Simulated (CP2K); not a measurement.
**C8H16 (1,1-dimethylcyclohexane): PM3**

What is the vertical electron affinity of C8H16 (1,1-dimethylcyclohexane) at PM3? 

The results are computed with CP2K 2026.2.

3 further runs of the same task are left out: 1 that didn't finish, 2 set aside as unsound or not needed.

### Step 1. The system as given

The species is C8H16 (24 atoms), meant as a singlet with charge 0. As SMILES, `CC1(C)CCCCC1`. Geometry: relaxed at GFN2-xTB. This is one conformer, not always the lowest.

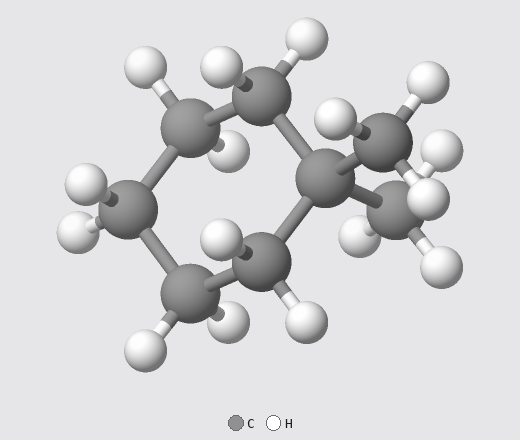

The structure, seen from a chosen angle (carbon grey, hydrogen white).

### Step 2. A single-point energy at PM3

The input, molecule.pdb:

```
HETATM    1 C    MOL A   1       0.340  -1.183  -1.424  1.00  0.00           C
HETATM    2 C    MOL A   1       0.357  -0.768   0.049  1.00  0.00           C
HETATM    3 C    MOL A   1       0.988  -1.908   0.857  1.00  0.00           C
HETATM    4 C    MOL A   1      -1.069  -0.524   0.567  1.00  0.00           C
HETATM    5 C    MOL A   1      -1.718   0.723  -0.026  1.00  0.00           C
HETATM    6 C    MOL A   1      -0.856   1.953   0.238  1.00  0.00           C
HETATM    7 C    MOL A   1       0.541   1.751  -0.340  1.00  0.00           C
HETATM    8 C    MOL A   1       1.192   0.505   0.253  1.00  0.00           C
HETATM    9 H    MOL A   1       1.354  -1.372  -1.772  1.00  0.00           H
HETATM   10 H    MOL A   1      -0.096  -0.414  -2.055  1.00  0.00           H
HETATM   11 H    MOL A   1      -0.240  -2.095  -1.551  1.00  0.00           H
HETATM   12 H    MOL A   1       1.020  -1.660   1.916  1.00  0.00           H
HETATM   13 H    MOL A   1       2.005  -2.096   0.520  1.00  0.00           H
HETATM   14 H    MOL A   1       0.413  -2.824   0.738  1.00  0.00           H
HETATM   15 H    MOL A   1      -1.688  -1.399   0.352  1.00  0.00           H
HETATM   16 H    MOL A   1      -1.028  -0.409   1.654  1.00  0.00           H
HETATM   17 H    MOL A   1      -2.707   0.860   0.418  1.00  0.00           H
HETATM   18 H    MOL A   1      -1.856   0.599  -1.101  1.00  0.00           H
HETATM   19 H    MOL A   1      -0.781   2.116   1.316  1.00  0.00           H
HETATM   20 H    MOL A   1      -1.320   2.838  -0.203  1.00  0.00           H
HETATM   21 H    MOL A   1       1.163   2.622  -0.119  1.00  0.00           H
HETATM   22 H    MOL A   1       0.476   1.662  -1.425  1.00  0.00           H
HETATM   23 H    MOL A   1       1.328   0.662   1.326  1.00  0.00           H
HETATM   24 H    MOL A   1       2.182   0.363  -0.187  1.00  0.00           H
END
```

The input, mol.inp:

```
&GLOBAL
  PROJECT_NAME mol
  RUN_TYPE ENERGY
  PRINT_LEVEL MEDIUM
&END GLOBAL

&FORCE_EVAL
  METHOD Quickstep
  &DFT
    &QS
      METHOD PM3
      EPS_DEFAULT 1.0E-10
      &SE
        &COULOMB
          CUTOFF [angstrom] 50
          RC_RANGE [angstrom] 0
        &END COULOMB
        &EXCHANGE
          CUTOFF [angstrom] 50
          RC_RANGE [angstrom] 0
        &END EXCHANGE
      &END SE
    &END QS
    &POISSON
      PERIODIC NONE
      POISSON_SOLVER ANALYTIC
    &END POISSON
    &SCF
      SCF_GUESS ATOMIC
      EPS_SCF 1.0E-06
      MAX_SCF 80
      &DIAGONALIZATION
        ALGORITHM STANDARD
      &END DIAGONALIZATION
      &MIXING
        METHOD DIRECT_P_MIXING
        ALPHA 0.4
      &END MIXING
    &END SCF
    &PRINT
      &MOMENTS
        PERIODIC F
        REFERENCE COM
        MAX_MOMENT 1
      &END MOMENTS
      &MO ON
        ENERGIES T
        OCCUPATION_NUMBERS T
        NDIGITS 6
        &EACH
          QS_SCF 0
        &END EACH
        ADD_LAST NUMERIC
      &END MO
      &HIRSHFELD OFF
      &END HIRSHFELD
    &END PRINT
  &END DFT
  &SUBSYS
    &CELL
      ABC 12.9 13.7 12
      PERIODIC NONE
    &END CELL
    &TOPOLOGY
      COORD_FILE_NAME molecule.pdb
      COORD_FILE_FORMAT PDB
      CONN_FILE_FORMAT OFF
      &CENTER_COORDINATES
      &END CENTER_COORDINATES
    &END TOPOLOGY
  &END SUBSYS
&END FORCE_EVAL
```

Launch:

```sh
OMP_NUM_THREADS=1 cp2k.psmp mol.inp > mol.out
```

Standard output:

```text
CP2K| version string:                                       CP2K version 2026.2
[...]
 GLOBAL| Method name                                                        CP2K
[...]
 GLOBAL| Run type                                                         ENERGY
[...]
                             - Atoms:                                         24
[...]
                             - Spherical basis functions:                     48
[...]
 Number of electrons:                                                         48
[...]
     1 P_Mix/Diag. 0.40E+00    0.0     0.82754161       -28.9255990125 -2.89E+01
[...]
    15 DIIS/Diag.  0.99E-07    0.0     0.00000030       -43.9589842234 -1.11E-11
  *** SCF run converged in    15 steps ***
  Core-core repulsion energy [eV]:                           5598.09097713665597
  Core Hamiltonian energy [eV]:                             -1752.97587603243937
  Two-electron integral energy [eV]:                       -10082.59978950050572
  Electronic energy [eV]:                                   -6794.27577078269223
  Total energy [eV]:                                        -1196.18479364603695
  Atomic reference energy [eV]:                              1194.44610357186525
  Heat of formation [kcal/mol]:                               -40.09514879701155
[...]
 SE_DIPOLE| Moment [Debye]         -0.00344901       0.00674614       0.00201023
 SE_DIPOLE| Derivative [a.u.]       0.00000000       0.00000000       0.00000000
 ENERGY| Total FORCE_EVAL ( QS ) energy [hartree]            -43.958984223355799
[...]
```

Wall time 0.28 s (1 thread of Arm Neoverse V1, shared host).

### Step 3. The doublet anion at the same level

molecule.pdb is that of step 2.

The input, molecule.inp:

```
&FORCE_EVAL
 METHOD Quickstep
 &DFT
  CHARGE -1
  MULTIPLICITY 2
  LSD T
  &QS
   METHOD PM3
   EPS_DEFAULT 1.0E-10
   &SE
    &COULOMB
     CUTOFF [angstrom] 50
     RC_RANGE [angstrom] 0
    &END COULOMB
    &EXCHANGE
     CUTOFF [angstrom] 50
     RC_RANGE [angstrom] 0
    &END EXCHANGE
   &END SE
  &END QS
  &POISSON
   PERIODIC NONE
   POISSON_SOLVER ANALYTIC
  &END POISSON
  # self-consistent field
  &SCF
   SCF_GUESS ATOMIC
   EPS_SCF 1.0E-06
   MAX_SCF 50
   &OT
    MINIMIZER CG
    PRECONDITIONER FULL_ALL
   &END OT
   &OUTER_SCF
    EPS_SCF 1.0E-06
    MAX_SCF 10
   &END OUTER_SCF
  &END SCF
  # extra output
  &PRINT
   &MOMENTS
    PERIODIC F
    REFERENCE COM
    MAX_MOMENT 1
   &END MOMENTS
   &MO_CUBES
    NLUMO 3
    NHOMO -1
    WRITE_CUBE F
   &END MO_CUBES
   &HIRSHFELD OFF
   &END HIRSHFELD
  &END PRINT
 &END DFT
 &SUBSYS
  # vacuum box
  &CELL
   ABC 12.9 13.7 12
   PERIODIC NONE
  &END CELL
  &TOPOLOGY
   COORD_FILE_NAME molecule.pdb
   COORD_FILE_FORMAT PDB
   CONN_FILE_FORMAT OFF
   &CENTER_COORDINATES
   &END CENTER_COORDINATES
  &END TOPOLOGY
 &END SUBSYS
&END FORCE_EVAL
&GLOBAL
 PROJECT molecule
 RUN_TYPE ENERGY
 PRINT_LEVEL MEDIUM
&END GLOBAL
```

Launch:

```sh
OMP_NUM_THREADS=1 cp2k.psmp -i molecule.inp -o molecule.out
```

Standard output:

```text
CP2K| version string:                                       CP2K version 2026.2
[...]
 GLOBAL| Method name                                                        CP2K
[...]
 GLOBAL| Run type                                                         ENERGY
[...]
                             - Atoms:                                         24
[...]
                             - Spherical basis functions:                     48
[...]
 Number of electrons:                                                         25
[...]
     1 OT CG       0.15E+00    0.0     0.12744791       -32.1687028549 -3.22E+01
[...]
    23 OT CG       0.14E+01    0.0     0.00000093       -43.8485905399 -3.20E-09
  *** SCF run converged in    23 steps ***
  Core-core repulsion energy [eV]:                           5598.09097713665597
  Core Hamiltonian energy [eV]:                             -1766.59238237292539
  Two-electron integral energy [eV]:                       -10049.35884702512158
  Electronic energy [eV]:                                   -6791.27180588548617
  Total energy [eV]:                                        -1193.18082874883044
  Atomic reference energy [eV]:                              1194.44610357186525
  Heat of formation [kcal/mol]:                                29.17793288885480
[...]
 SE_DIPOLE| Moment [Debye]         -0.75819769      -2.33932054       0.81335258
 SE_DIPOLE| Derivative [a.u.]       0.00000000       0.00000000       0.00000000
 *** WARNING in qs_scf_post_se.F:140 :: Printing of MO cube files not ***
 *** implemented for Semi-Empirical method.                           ***
 ENERGY| Total FORCE_EVAL ( QS ) energy [hartree]            -43.848590539850335
[...]
```

It took 2.2 s on 1 thread of Arm Neoverse V1, shared host.

### Step 4. What came out

Level: PM3.

| quantity | value |
| --- | --- |
| singlet C8H16: total energy | -43.95898 Eh |
| singlet C8H16: dipole moment | 0.01 D |
| singlet C8H16: HOMO energy | -11.21 eV |
| singlet C8H16: heat of formation | -40.1 kcal/mol |
| doublet anion: total energy | -43.84859 Eh |
| doublet anion: heat of formation | 29.2 kcal/mol |
| vertical electron affinity (to the doublet anion) | -3.004 eV |

What this shows: The anion lies 3.00 eV (69 kcal/mol) above the neutral: the electron isn't bound at this level.
